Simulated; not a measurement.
# MnGa3: magnetic states

The task, for MnGa3: find which magnetic order is lowest.

Method: DFT PBEsol, scalar-relativistic, plane waves, PAW for the base; runs at other levels say so in their headings and inputs.

## (1) The structure to begin with

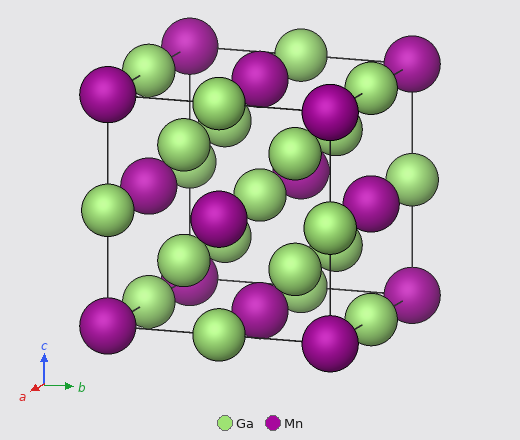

Start, viewed slightly off an axis; gallium green, manganese purple. Atoms on the faces are drawn again on the opposite ones. The cell drawn here is the conventional one.

Coordinates:

```cif
data_structure
_symmetry_space_group_name_H-M 'Fm-3m'
_symmetry_Int_Tables_number 225
_cell_length_a 6.3539
_cell_length_b 6.3539
_cell_length_c 6.3539
_cell_angle_alpha 90.000
_cell_angle_beta 90.000
_cell_angle_gamma 90.000
_cell_volume 256.52
loop_
_atom_site_label
_atom_site_type_symbol
_atom_site_symmetry_multiplicity
_atom_site_Wyckoff_symbol
_atom_site_fract_x
_atom_site_fract_y
_atom_site_fract_z
_atom_site_occupancy
Ga1 Ga 8 c 0.25000 0.75000 0.75000 1
Ga2 Ga 4 b 0.50000 0.00000 0.00000 1
Mn1 Mn 4 a 0.00000 0.00000 0.00000 1
```

This cell was relaxed beforehand with the same method: volume 16.03 Å³/atom, gap on the mesh none (metal), site moments up to 3.5 μB.

The structure is invented: a known structure type filled with these elements, not a reported compound.

## (2) Start: no spin polarisation, with r2SCAN

The input, input.yaml:

```yaml
crystal:
  lattice:
    - [0.0, 3.1769426454, 3.1769426454]
    - [3.1769426454, 0.0, 3.1769426454]
    - [3.1769426454, 3.1769426454, 0.0]
  atoms:
    - { symbol: Ga, position: [0.25, 0.25, 0.25] }
    - { symbol: Ga, position: [0.75, 0.75, 0.75] }
    - { symbol: Ga, position: [0.5, 0.5, 0.5] }
    - { symbol: Mn, position: [0.0, 0.0, 0.0] }
basis:
  ecutwfc: 500
kpoints:
  mp_grid: { grid: [12, 12, 12] }
hamiltonian:
  xc: r2scan
scf:
  occupations: { method: gaussian, width: 0.1 }
  lower_state_search: "off"
output:
  forces: true
  stress: true
  eigenvalues: true
```

Run with:

```bash
dft run input.yaml --threads 1 --pin off --max-ram 2560MiB --backend cpu --events-out ev --progress --plain --runs-dir out
```

Output, shortened:

```text
Warning: RAYON_NUM_THREADS=1 ignored (pool sized by the plan → 1); use --threads N
[...]
Pseudopotentials: kind: paw
Pseudopotential: Ga, paw, valence charge 13, recommended cutoff 500 eV (meta_gga), Ga.paw
Pseudopotential: Mn, paw, valence charge 15, recommended cutoff 500 eV (meta_gga), Mn.paw
Functional definition: r2SCAN
[...]
Crystal: 4 atoms, lattice volume = 64.130 Å³
Basis set: ecut = 500 eV, 1639 PW (Γ), exchange–correlation on 144×144×144 points (64 copies of the dense FFT grid, shifted against one another)
Bands: 33, of which v1, the nominal top of the filled ones, is band 27 counted from 1 (26 counted from 0)
Symmetry: 48 space group operations
Space group: Fm-3m (ITA 225), of the structure as read, at distance tolerance 4.0e-5 Å
k-points: 72 of 1728
[...]
SCF iter   1: F=-15272.050791 eV  HF=-15272.116681 eV  |F-HF|=6.59e-2  |Δ(HF+E_count)|=         —  Δρ=1.52e-2  dr2=1.16e-1  dr2_τ=3.09e-2  ethr=1.77e-3  ⟨swp⟩=5.2  Hψ=8680  notcnv=0
[...]
SCF iter  11: F=-15272.175814 eV  HF=-15272.175814 eV  |F-HF|=5.00e-9  |Δ(HF+E_count)|=   1.68e-9  Δρ=4.80e-6  dr2=1.09e-8  dr2_τ=4.33e-10  ethr=1.85e-10  ⟨swp⟩=5.9  Hψ=9714  notcnv=0
[...]
SCF converged after 11 iterations
Free energy (F): -15272.175814 eV
[...]
E sigma→0 (E₀):  -15272.165543 eV
Entropy (-TS):   -0.020541 eV (-5.135 meV/atom)
Fermi energy:    12.123894 eV
[...]
--- Forces (eV/Å), atoms counted from 1 ---
  atom   1  Ga    -0.00000000     0.00000000     0.00000000
  atom   2  Ga    -0.00000000    -0.00000000     0.00000000
  atom   3  Ga     0.00000000    -0.00000000     0.00000000
  atom   4  Mn    -0.00000000     0.00000000     0.00000000
[...]
--- Stress (GPa, compression-positive) ---
       -9.913090      -0.000000      -0.000000
       -0.000000      -9.913090      -0.000000
        0.000000       0.000000      -9.913090
  P = ⅓ Tr σ = -9.9131 GPa (-99.131 kbar)
--- Band table (eV; the first three rows and the last of 72) ---
[...]
```

Run time: 54 s. Hardware: 1 thread of Intel Xeon at 2.50GHz (Skylake/Cascade Lake), shared host; peak memory 0.67 GiB.

This run gives -3818.0414 eV/atom at zero smearing, pressure -9.91 GPa and no gap on the mesh.

## (3) Start: ferromagnetic, with r2SCAN

Changes to input.yaml since step 2:

```diff
@@ -9,3 +9,3 @@
     - { symbol: Ga, position: [0.5, 0.5, 0.5] }
-    - { symbol: Mn, position: [0.0, 0.0, 0.0] }
+    - { symbol: Mn, position: [0.0, 0.0, 0.0], spin: 4.0 }
 basis:
@@ -23 +23,4 @@
   eigenvalues: true
+  populations: true
+magnetization:
+  spin_polarized: true
```

Run with:

```bash
dft run input.yaml --threads 1 --pin off --max-ram 2560MiB --backend cpu --events-out ev --progress --plain --runs-dir out
```

Output:

```text
Warning: RAYON_NUM_THREADS=1 ignored (pool sized by the plan → 1); use --threads N
Engine: dft, x86_64-unknown-linux-gnu
[... 4 set-up lines as earlier in the session ...]
  parameter k0 = 0.174
  parameter k1 = 0.065
  parameter a1 = 4.9479
  exchange = r2scan_x(k0 = k0, k1 = k1, a1 = a1)
  correlation = r2scan_c
Crystal: 4 atoms, lattice volume = 64.130 Å³
Basis set: ecut = 500 eV, 1639 PW (Γ), exchange–correlation on 144×144×144 points (64 copies of the dense FFT grid, shifted against one another)
Bands: 35, of which v1, the nominal top of the filled ones, is band 27 counted from 1 (26 counted from 0)
[... 2 set-up lines as earlier in the session ...]
Magnetic group: BNS 225.116 (UNI 1618), of the structure as read, at distance tolerance 4.0e-5 Å
k-points: 72 of 1728
Non-local potential: Ga, projectors of the file, l = 0: 2, l = 1: 2, l = 2: 3, l = 3: 1
Non-local potential: Mn, projectors of the file, l = 0: 3, l = 1: 2, l = 2: 3, l = 3: 1
PAW form: soft (Blöchl's): semilocal exchange-correlation on the pseudo side does not see the compensation charge
PAW frozen core: Ga, regenerated for the run's functional (the file was generated under x = pbe(κ = 0.804, μ = 0.2195149727645171), c = pbe(β = 0.06672455060314922))
PAW frozen core: Mn, regenerated for the run's functional (the file was generated under x = pbe(κ = 0.804, μ = 0.2195149727645171), c = pbe(β = 0.06672455060314922))
PAW one-centre angular grid: Ga, 590 points (default); XC on 160 Gauss nodes
PAW one-centre angular grid: Mn, 590 points (default); XC on 160 Gauss nodes
Initial density: superposition of atomic densities (chi_scale 0.1, normalization cell)
Starting moments: Σ|m| = 4 μB on 1 of 4 sites
Initial wavefunctions: pseudopotential atomic-orbital guess
Functional: x = r2scan, c = r2scan; τ floored in thin density (d = 2e-4 eV/Å³)
SCF iter   1: F=-15272.823943 eV  HF=-15274.086176 eV  |F-HF|=1.26e0  |Δ(HF+E_count)|=         —  Δρ=2.72e-2 (↑2.72e-2 ↓2.35e-2)  dr2=1.78e0  dr2_τ=1.25e-2  dr2_m=1.52e-2  M=3.779 μB ∫|m|=3.961 μB  β_m=0.30  ethr=3.10e-3  ⟨swp⟩=4.8  Hψ=17656  notcnv=0  defer=3
preconditioner: auto → Kerker (q_TF=auto, 2.651 Å⁻¹)  [metal: Δε(μ)=0.012 eV  Ē_g=14.715 eV  σ=0.100 eV  W_gap=0.07  n_scr=14 (ndim 8)  ℏωp=31.4 eV  f_vac=0.000  D(μ)=2.26/eV (n_scr^D=14)]
spin=Collinear: Kerker preconditioning applied to the charge; magnetization (m = ρ↑ − ρ↓) channel mixes plain (no charge-response kernel on spin).
SCF iter   2: F=-15274.051638 eV  HF=-15274.070850 eV  |F-HF|=1.92e-2  |Δ(HF+E_count)|=   1.53e-2  Δρ=1.20e-2 (↑1.18e-2 ↓1.20e-2)  dr2=1.96e-1  dr2_τ=1.42e-3  dr2_m=2.87e-2  M=3.901 μB ∫|m|=4.160 μB  β_m=1.20  ethr=3.10e-3  ⟨swp⟩=2.5  Hψ=7899  notcnv=0  defer=275
Mixer restart at iter 2: flushing history
spin-set hold released at iteration 2 (the charge has settled, or the pull on large starting moments outlasts its swing): the magnetisation degrees of freedom join the quasi-Newton model from the next iteration; the mixer history was flushed
SCF iter   3: F=-15274.091040 eV  HF=-15274.086113 eV  |F-HF|=4.93e-3  |Δ(HF+E_count)|=   1.53e-2  Δρ=7.64e-3 (↑7.57e-3 ↓7.64e-3)  dr2=1.13e-1  dr2_τ=3.69e-4  dr2_m=2.68e-4  M=3.888 μB ∫|m|=4.271 μB  β_m=1.20  ethr=3.62e-4  ⟨swp⟩=1.9  Hψ=6490  notcnv=0  defer=277  κ⁻¹=1.0e0(r=1)
SCF iter   4: F=-15274.114830 eV  HF=-15274.106596 eV  |F-HF|=8.23e-3  |Δ(HF+E_count)|=   2.05e-2  Δρ=4.93e-3 (↑4.93e-3 ↓4.74e-3)  dr2=4.17e-2  dr2_τ=1.41e-4  dr2_m=1.03e-3  M=3.908 μB ∫|m|=4.339 μB  β_m=1.20  ethr=2.10e-4  ⟨swp⟩=2.3  Hψ=7115  notcnv=0  defer=277  κ⁻¹=3.0e-1(r=2)
SCF iter   5: F=-15274.126857 eV  HF=-15274.124297 eV  |F-HF|=2.56e-3  |Δ(HF+E_count)|=   1.77e-2  Δρ=1.25e-3 (↑1.25e-3 ↓1.14e-3)  dr2=2.50e-3  dr2_τ=3.45e-5  dr2_m=9.78e-5  M=3.955 μB ∫|m|=4.393 μB  β_m=1.20  ethr=7.71e-5  ⟨swp⟩=2.0  Hψ=9525  notcnv=0  defer=279  κ⁻¹=1.3e-2(r=3)
SCF iter   6: F=-15274.126972 eV  HF=-15274.126761 eV  |F-HF|=2.10e-4  |Δ(HF+E_count)|=   2.46e-3  Δρ=1.02e-3 (↑8.34e-4 ↓1.02e-3)  dr2=2.37e-3  dr2_τ=5.59e-6  dr2_m=1.26e-5  M=3.966 μB ∫|m|=4.386 μB  β_m=1.20  ethr=4.63e-6  ⟨swp⟩=2.0  Hψ=9598  notcnv=0  defer=277  κ⁻¹=3.5e-3(r=4)
SCF iter   7: F=-15274.127136 eV  HF=-15274.126904 eV  |F-HF|=2.32e-4  |Δ(HF+E_count)|=   1.43e-4  Δρ=9.49e-4 (↑7.88e-4 ↓9.49e-4)  dr2=2.03e-3  dr2_τ=4.43e-6  dr2_m=9.96e-6  M=3.966 μB ∫|m|=4.386 μB  β_m=1.20  ethr=4.39e-6  ⟨swp⟩=1.0  Hψ=5322  notcnv=0  defer=277  κ⁻¹=1.5e-4(r=5)
SCF iter   8: F=-15274.127963 eV  HF=-15274.128023 eV  |F-HF|=6.03e-5  |Δ(HF+E_count)|=   1.12e-3  Δρ=4.24e-4 (↑3.03e-4 ↓4.24e-4)  dr2=2.68e-4  dr2_τ=1.35e-6  dr2_m=5.00e-6  M=3.969 μB ∫|m|=4.387 μB  β_m=1.20  ethr=3.75e-6  ⟨swp⟩=2.0  Hψ=9375  notcnv=0  defer=277  κ⁻¹=2.7e-6(r=6)
SCF iter   9: F=-15274.128039 eV  HF=-15274.128029 eV  |F-HF|=9.14e-6  |Δ(HF+E_count)|=   6.61e-6  Δρ=2.37e-4 (↑2.08e-4 ↓2.37e-4)  dr2=9.02e-5  dr2_τ=4.10e-7  dr2_m=9.26e-7  M=3.969 μB ∫|m|=4.387 μB  β_m=1.20  ethr=4.96e-7  ⟨swp⟩=1.1  Hψ=5789  notcnv=0  defer=264  κ⁻¹=2.7e-6(r=7)
SCF iter  10: F=-15274.128063 eV  HF=-15274.128057 eV  |F-HF|=6.00e-6  |Δ(HF+E_count)|=   2.74e-5  Δρ=5.59e-5 (↑5.59e-5 ↓5.30e-5)  dr2=5.21e-6  dr2_τ=7.26e-8  dr2_m=9.64e-8  M=3.968 μB ∫|m|=4.387 μB  β_m=1.20  ethr=1.67e-7  ⟨swp⟩=2.0  Hψ=8804  notcnv=0  defer=264  κ⁻¹=2.0e-6(r=8)
SCF iter  11: F=-15274.128065 eV  HF=-15274.128063 eV  |F-HF|=1.94e-6  |Δ(HF+E_count)|=   5.93e-6  Δρ=3.62e-5 (↑3.47e-5 ↓3.62e-5)  dr2=1.81e-6  dr2_τ=1.47e-8  dr2_m=5.88e-9  M=3.968 μB ∫|m|=4.387 μB  β_m=1.20  ethr=9.65e-9  ⟨swp⟩=2.0  Hψ=8679  notcnv=0  defer=263  κ⁻¹=3.6e-6(r=8)
SCF iter  12: F=-15274.128066 eV  HF=-15274.128065 eV  |F-HF|=8.20e-7  |Δ(HF+E_count)|=   1.94e-6  Δρ=2.37e-5 (↑2.37e-5 ↓2.15e-5)  dr2=4.99e-7  dr2_τ=2.01e-9  dr2_m=7.07e-9  M=3.968 μB ∫|m|=4.387 μB  β_m=1.20  ethr=3.35e-9  ⟨swp⟩=2.0  Hψ=8666  notcnv=0  defer=263  κ⁻¹=2.8e-6(r=8)
SCF iter  13: F=-15274.128066 eV  HF=-15274.128066 eV  |F-HF|=6.01e-8  |Δ(HF+E_count)|=   1.01e-6  Δρ=7.62e-6 (↑6.91e-6 ↓7.62e-6)  dr2=1.03e-7  dr2_τ=7.63e-10  dr2_m=3.07e-9  M=3.968 μB ∫|m|=4.387 μB  β_m=1.20  ethr=9.23e-10  ⟨swp⟩=2.0  Hψ=8677  notcnv=0  defer=263  κ⁻¹=7.5e-6(r=8)
SCF iter  14: F=-15274.128066 eV  HF=-15274.128066 eV  |F-HF|=1.95e-8  |Δ(HF+E_count)|=   2.18e-8  Δρ=3.88e-6 (↑3.78e-6 ↓3.88e-6)  dr2=1.18e-8  dr2_τ=1.87e-10  dr2_m=2.99e-10  M=3.968 μB ∫|m|=4.387 μB  ethr=1.85e-10  ⟨swp⟩=8.5  Hψ=20912  notcnv=0
SCF 1 converged in 14 iterations: F = -15274.128066 eV  dr2 = 1.18e-8
this state was not tested for a lower state beside it, because the mixer in use, unlike msr1, does not test its closes by its own steps (another_mixer; see scf.mixing.algorithm and scf.lower_state_search)
SCF converged after 14 iterations
Magnetization: 3.9683 μB (28.9841 up, 25.0159 down)
Absolute magnetization: 4.3819 μB (∫|ρ↑−ρ↓|, with the PAW one-centre terms)
Spin contamination: 0.3376 ħ² per cell (⟨S²⟩ above its minimum at these occupations)
Per-site moments (μB) at R_I (Å): [(-0.039831889248988124, 1.1349166278790468), (-0.039831889248988304, 1.1349166278790466), (0.00927637494137983, 1.1349166278790466), (3.9504377094766405, 1.1349166278790468)]
Free energy (F): -15274.128066 eV
Harris-Foulkes:  -15274.128066 eV  (|F-HF|=1.95e-8)
Internal energy: -15274.118192 eV  (E = F + TS)
E sigma→0 (E₀):  -15274.123129 eV
Entropy (-TS):   -0.009874 eV (-2.468 meV/atom)
Fermi energy:    12.620438 eV
--- Per-component energies (eV) ---
  E_band       = -327.081400
  E_kinetic    = 647.687414
  E_local      = -7011.787870  (includes V_loc(G=0)·N_el)
  E_nonlocal   = 1525.960593
  E_hartree    = 3207.009626
  E_xc         = -297.081843
  E_vxc        = -341.491793  (∫ρ·V_xc dr)
  E_paw        = -7318.702355  (= ΣΔE_a)
  E_vpaw       = -1582.807417  (= ΣTr[D̂ρ^β])
  E_aug_tail   = -0.000104  (compensation charges beyond the density's cutoff)
  E_vtau       = 21.337270  (kinetic-family band-sum trace: ∫τ·v_τ [+ j·A + Jᵃ·Aᵃ] dr)
  E_ewald      = -6024.961400
  E_core_change = -2.242253  (= ΣΔE_core)
  E_smearing   = -0.009874  (= −TS)
  E_closure    = 0.000000  (closes the sum)
  Σ components = -15274.128066   (vs F -15274.128066, Δ=0.00e0)
--- Forces (eV/Å), atoms counted from 1 ---
  atom   1  Ga    -0.00000000    -0.00000000     0.00000000
  atom   2  Ga     0.00000000     0.00000000     0.00000000
  atom   3  Ga     0.00000000    -0.00000000     0.00000000
  atom   4  Mn    -0.00000000     0.00000000    -0.00000000
  max |Σ_I F_I| component: 2.26e-17 eV/Å
--- Stress (GPa, compression-positive) ---
        3.761106      -0.000000       0.000000
        0.000000       3.761106      -0.000000
        0.000000      -0.000000       3.761106
  P = ⅓ Tr σ = 3.7611 GPa (37.611 kbar)
--- Band table (eV; the first three rows and the last of 144) ---
  k-point 0 ↑: bands = ["-72.8355", "-40.3241", "-40.3241", "-40.3241", "-3.2333", "-3.2333", "-3.1830", "-3.1830", "-3.1830", "-3.0354", "-3.0354", "-3.0354", "-2.8918", "-2.8918", "-2.8215", "-2.8215", "-2.8215", "-2.7959", "-2.7959", "0.2820", "8.1767", "8.1767", "8.1767", "8.8313", "8.8313", "10.9660", "12.9371", "12.9371", "12.9371", "13.0042", "13.9783", "13.9783", "13.9783", "15.7182", "15.7182"]
  k-point 1 ↑: bands = ["-72.8355", "-40.3242", "-40.3241", "-40.3241", "-3.2284", "-3.2284", "-3.1888", "-3.1868", "-3.1868", "-3.0303", "-3.0303", "-3.0240", "-2.8924", "-2.8924", "-2.8283", "-2.8257", "-2.8257", "-2.7957", "-2.7957", "0.3654", "7.9812", "8.1898", "8.1898", "8.8060", "8.8060", "10.9435", "11.7056", "12.7701", "12.7701", "13.4373", "14.1786", "14.1786", "14.8708", "15.5977", "15.5977"]
  k-point 2 ↑: bands = ["-72.8355", "-40.3243", "-40.3241", "-40.3241", "-3.2146", "-3.2146", "-3.2000", "-3.1960", "-3.1960", "-3.0169", "-3.0169", "-2.9962", "-2.8948", "-2.8948", "-2.8485", "-2.8365", "-2.8365", "-2.7963", "-2.7963", "0.6159", "7.4047", "8.2128", "8.2128", "8.7560", "8.7560", "10.3166", "11.2134", "12.5124", "12.5124", "13.4687", "14.1925", "14.1925", "15.4337", "15.7554", "15.7554"]
  k-point 71 ↓: bands = ["-67.4084", "-34.9181", "-34.9181", "-34.9178", "-3.2262", "-3.2262", "-3.2250", "-3.1545", "-3.1044", "-2.9856", "-2.9856", "-2.9796", "-2.9137", "-2.9094", "-2.8753", "-2.8753", "-2.8270", "-2.8270", "-2.7608", "4.6514", "4.8693", "4.8693", "7.0870", "11.8011", "11.8011", "13.2612", "13.3225", "13.9559", "14.8507", "15.6634", "15.6634", "16.7792", "19.5414", "21.1462", "21.1462"]
--- Löwdin populations: 4 sites ---
  site symbol       q [e]    m [muB]
     0     Ga     13.3561    -0.0811
     1     Ga     13.3561    -0.0811
     2     Ga     13.1402     0.0233
     3     Mn     13.9861     4.0923
  spilling = 0.002992 (of n_electrons = 54.000000)
```

Run time: 97 s. Hardware: 1 thread of Intel Xeon at 2.50GHz (Skylake/Cascade Lake), shared host; peak memory 0.79 GiB.

Read-out: -3818.5308 eV/atom at zero smearing, pressure 3.76 GPa and no gap on the mesh. Site moments in spheres: Mn +3.95 μB; cell moment 3.97 μB. The log warns that the state wasn't tested for a lower one.

## (4) The magnetic starts in order of energy with r2SCAN

All runs keep the base geometry. Energies are extrapolated to zero smearing. The moments by site are integrated in spheres around the atoms, sized by the neighbour distance.

| start | ends | energy above the lowest (meV/atom) | site moments (μB) | gap on the mesh (eV) | pressure (GPa) | CPU time |
| --- | --- | --- | --- | --- | --- | --- |
| ferromagnetic | ferromagnetic | 0.00 | Mn +3.95 | metal | 3.8 | 97 s |
| no spin | non-magnetic (imposed) | 489 | none | metal | -9.9 | 54 s |

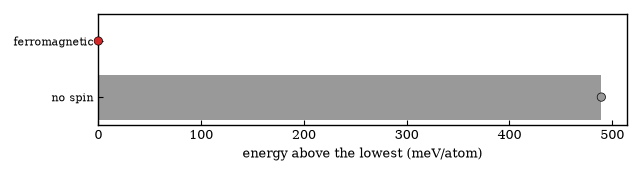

Energy of the state reached from each start; grey ends non-magnetic, red ferromagnetic, blue antiferromagnetic, green ferrimagnetic.

## (5) Outcome

| quantity | value |
| --- | --- |
| lowest state with r2SCAN | ferromagnetic; moments Mn +3.95 μB; metal |

What this shows: Lowest with r2SCAN: the ferromagnetic state (site moments Mn +3.95 μB); the best non-magnetic state lies 489 meV/atom higher. The states are those that the runs reached from these starts; a lower one can exist. Other magnetic orders or occupations could lie lower; they were not searched in full. Some metallic runs here have no spin polarisation while others do; where cell and settings agree, the difference is what magnetism gains.
